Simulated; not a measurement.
Single-point calculation, with input and output: AlNH$_{3}$O$_{2}$

The run: single-point calculation of AlNH$_{3}$O$_{2}$, multiplicity 2. Method and program: CCSD(T)/def2-SVP, UHF.

The geometry was optimised with B3LYP/def2-SVP.

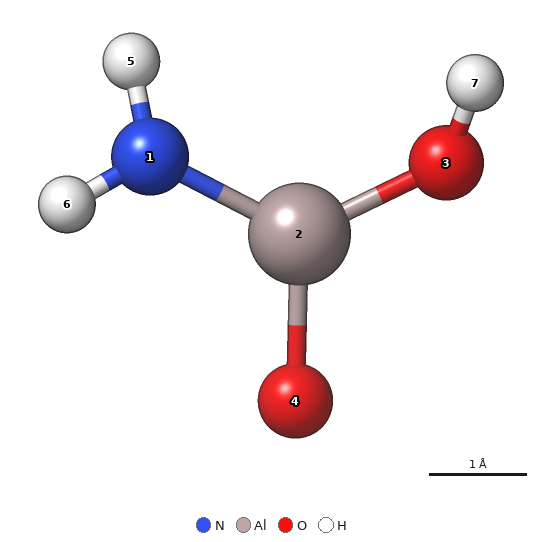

**Figure 1.** The structure (ball-and-stick view, seen on its broad side; atoms are numbered from 1 in the order of the input). Sticks mark near contacts.

Input
```yaml
basis:
  gaussian:
    orbitals: def2-SVP
crystal:
  periodic: [false, false, false]
  atoms:
    - {symbol: N, position_ang: [-0.464809, 1.406521, 0.192262]}
    - {symbol: Al, position_ang: [0.040929, -0.269057, -0.060678]}
    - {symbol: O, position_ang: [1.560168, -0.793910, -0.596953]}
    - {symbol: O, position_ang: [-1.149643, -1.511420, 0.259681]}
    - {symbol: H, position_ang: [-0.037178, 2.228381, -0.222736]}
    - {symbol: H, position_ang: [-1.317934, 1.669767, 0.676507]}
    - {symbol: H, position_ang: [2.413467, -0.357682, -0.554984]}
magnetization:
  spin_polarized: true
  initial_magnetization: 1
correlation:
  method: ccsd_t
  frozen_orbitals: {Al: 5, H: 0, "N": 1, O: 1}
scf:
  omitted_lower_state_checks: [cluster_reference, increment]
```

Launched with:
```bash
dft run input.yaml --threads 1 --pin off --max-ram 3480MiB --events-out events.jsonl --progress --plain --runs-dir runs
```

The program's output
```
Functional definition: HF
  name "HF"
  exchange = exact_x
  correlation = 0
these checks for a lower state are left out or cut short: cluster_reference, increment
714 factors; integrals over basis functions are off by at most 9.9e-4 eV
mean field evaluation 1: about -12169.4999 eV, gradient 4.4e1 eV
mean field evaluation 2: about -12169.5348 eV, gradient 4.4e1 eV
mean field evaluation 4: about -12178.9349 eV, gradient 7.8e0 eV
mean field evaluation 8: about -12182.0619 eV, gradient 3.1e0 eV
mean field evaluation 16: about -12182.1909 eV, gradient 2.2e-1 eV
mean field evaluation 32: about -12182.2803 eV, gradient 2.2e-6 eV
mean field evaluation 64: about -12182.2681 eV, gradient 3.2e-1 eV
mean field evaluation 96: about -12176.5914 eV, gradient 3.2e0 eV
mean field evaluation 128: about -12162.7572 eV, gradient 6.3e1 eV
mean field evaluation 160: about -12182.2330 eV, gradient 2.5e-1 eV
mean field -12182.28026938 eV, -447.6905424535 hartree, gradient 2.2e-6 eV, S^2 0.755190; 8 other end points of the search recorded, 0 dependent functions left out
8 core orbitals not correlated: weight in the atoms' cores, before any rotation towards them, 1.000 or more for the frozen orbitals, at most 0.000 for the correlated occupied ones
reference -12182.28026938 eV, -447.6905424535 hartree; 12, 11 occupied and 55, 56 virtual orbitals, 714 factors
second order -15.09205226 eV of doubles, -0.00000000 eV of singles
cycle   1  -15.47811218 eV  change   -3.9e-1 eV  update   8.3e-2
cycle   2  -15.79433774 eV  change   -3.2e-1 eV  update   2.5e-2
cycle   3  -15.89669741 eV  change   -1.0e-1 eV  update   1.5e-2
cycle   4  -15.89638077 eV  change    3.2e-4 eV  update   4.3e-3
cycle   5  -15.89340014 eV  change    3.0e-3 eV  update   2.3e-3
cycle   6  -15.89431041 eV  change   -9.1e-4 eV  update   1.2e-3
cycle   7  -15.89486096 eV  change   -5.5e-4 eV  update   8.0e-4
cycle   8  -15.89496861 eV  change   -1.1e-4 eV  update   5.8e-4
cycle   9  -15.89501934 eV  change   -5.1e-5 eV  update   5.2e-4
cycle  10  -15.89489643 eV  change    1.2e-4 eV  update   4.8e-4
cycle  11  -15.89496233 eV  change   -6.6e-5 eV  update   4.6e-4
cycle  12  -15.89512091 eV  change   -1.6e-4 eV  update   4.3e-4
cycle  13  -15.89526315 eV  change   -1.4e-4 eV  update   3.9e-4
cycle  14  -15.89533441 eV  change   -7.1e-5 eV  update   3.5e-4
cycle  15  -15.89528829 eV  change    4.6e-5 eV  update   3.1e-4
cycle  16  -15.89528253 eV  change    5.8e-6 eV  update   2.8e-4
cycle  17  -15.89546908 eV  change   -1.9e-4 eV  update   2.4e-4
cycle  18  -15.89556075 eV  change   -9.2e-5 eV  update   1.7e-4
cycle  19  -15.89554996 eV  change    1.1e-5 eV  update   9.0e-5
cycle  20  -15.89555521 eV  change   -5.2e-6 eV  update   4.2e-5
cycle  21  -15.89555525 eV  change   -4.2e-8 eV  update   2.4e-5
perturbative correction -0.31296212 eV, -0.0115011457 hartree
Total energy: -12198.48878674 eV, -448.2861944801 hartree
Checks for a lower state left out: cluster_reference, increment
```

Results in brief

| quantity | value |
| --- | --- |
| outcome | converged |
| total energy | −448.286194 hartree |
| SCF energy | −447.690542 hartree |
| MP2 energy | −448.245165 hartree |
| CCSD energy | −448.274693 hartree |
| correlation energy | −0.595652 hartree |
| (T) correction | −0.011501 hartree |
| basis functions | 75 |
| T1 diagnostic | 0.015 |
| ⟨S²⟩ | 0.755 |
| SCF solution under orbital rotations | stable |
| hardware | 1 thread of Arm Neoverse V1, 24 GiB of memory available, shared host |
| wall time | 22 s |
| peak memory | 0.38 GiB |
